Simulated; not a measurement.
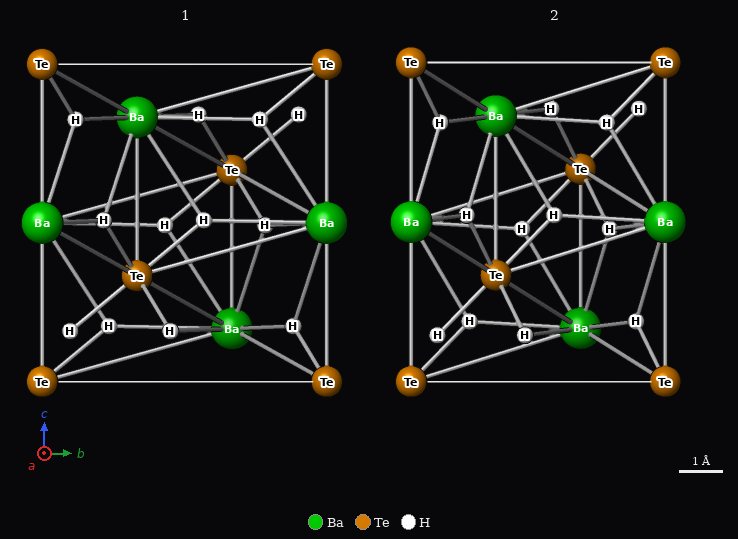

Two geometries of crystalline BaTeH₆ (built on the LaAlH6-166 type type), drawn at one scale. One is the start of a relaxation, the other its converged end. A ball-and-stick model of the conventional cell (3 times the calculation's cell), seen along the a axis. Lengths and directions refer to the drawn axes.

All numbers below come from DFT, PBEsol, plane waves, PAW. Settings: plane-wave cutoff 420 eV; k-point mesh 4 × 4 × 4; occupations fermi dirac; smearing width 0.03 eV; no spin polarisation; cell and atoms relaxed; force threshold 0.01 eV/Å; at most 120 steps.

### Which of the two is the end point?

Structure 2 is the relaxed one. After 7 accepted moves (9 points after the start) the energy has fallen by 45.5 meV per atom. The largest force component goes from 0.26 to 0.00043 eV/Å. Pressure: −4.41 GPa at the start and 0.00 GPa at the end. At 2 points the geometry stayed and the basis and grid were re-selected for the new cell (energy shift of 0.9 meV per atom at most each time). The largest moves relative to the cell, 0.11 Å, are those of H atoms. Te and Ba stay in place. The volume changes by −19.9 %, with a = b 7.758 → 6.926 Å (−10.7 %), c 7.490 → 7.530 Å (+0.5 %). Some distances before and after: Ba–Te 4.650 → 4.191 Å, Ba–H 2.904 → 2.626 Å, Ba–H 2.903 → 2.721 Å, H–Te 2.048 → 1.977 Å. Bond angles that change, for instance: Ba–H–Te 96.8° → 105.4°, Ba–H–Te 139.2° → 130.6°. The space group stays R-3m (No. 166).

Time and hardware: the PBEsol relaxation behind this (8 atoms in its input) took 9.1 s (wall time) on 4 threads of Arm Neoverse V1, with a peak memory of 0.45 GiB. The command was `dft run input.yaml --threads 4 --pin off --max-ram 4608MiB --backend cpu --events-out ev --progress --plain --runs-dir out`. The host was shared with other jobs. The program was a development build.
